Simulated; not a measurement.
# V: the cost of one run

Method: DFT PBE, scalar-relativistic, plane waves, PAW.

**1. The system as given**

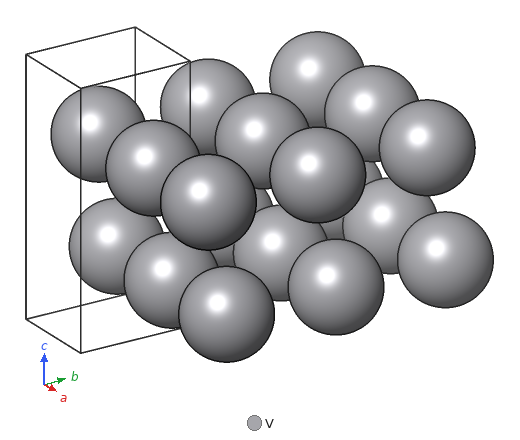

The starting structure, seen slightly off an axis (vanadium grey). 3×3×1 cells are drawn.

As a file:

```
CELL_PARAMETERS angstrom
2.78202 0.00000 0.00000
-1.39101 2.40930 0.00000
0.00000 0.00000 4.51537
ATOMIC_POSITIONS crystal
V 0.33333 0.66667 0.25000
V 0.66667 0.33333 0.75000
```

This is candidate A: hcp type (P6_3/mmc, No. 194).

(A quick probe on a coarse mesh, which set the mesh and smearing, is not shown.)

**3. A loose first relaxation (candidate A)**

The input, input.yaml:

```yaml
crystal:
  lattice:
    - [2.7820201497, 0.0, 0.0]
    - [-1.3910100748, 2.4093001234, 0.0]
    - [0.0, 0.0, 4.5153660373]
  atoms:
    - { symbol: V, position: [0.3333333333, 0.6666666667, 0.25] }
    - { symbol: V, position: [0.6666666667, 0.3333333333, 0.75] }
basis:
  ecutwfc: 420
kpoints:
  mp_grid: { grid: [9, 9, 4] }
hamiltonian:
  xc: pbe
scf:
  occupations: { method: gaussian, width: 0.1 }
  lower_state_search: "off"
output:
  forces: true
  stress: true
  eigenvalues: true
relax:
  adjacent_minimum: "off"
  f_tol: 0.04
  max_steps: 70
  cell: { stress_tol: 0.4 }
```

Q: Estimate wall time and peak memory on 1 thread of an x86-64 CPU, shared host.

About 11 s, with a peak of 0.55 GiB.
